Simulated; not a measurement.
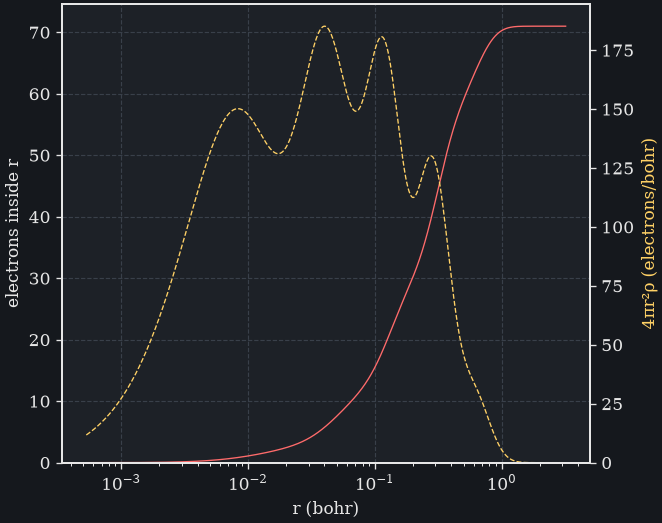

The Am²⁴⁺ ion in the configuration [Xe] 4f14 5d3 (5d3/2: 3). The calculation used the in-house radial solver at this level: Dirac Kohn-Sham, exchange-only PBE, spin-unpolarised, spherical densities, finite nucleus.

The plot shows the number of electrons inside radius r (solid) and the radial density 4πr²ρ (dashed).

Read the plot.

The count levels off at 71 electrons. Half of them lie within 0.245 bohr, 90 % within 0.628 bohr and 99 % within 1.00 bohr. The radial density has minima at 0.0172, 0.0709 and 0.200 bohr, where the count stands at 2.1, 10.9 and 30.3; these part the shells that the density resolves.

Cost: the run behind this took 0.16 s (wall time) on one thread (processor not recorded).
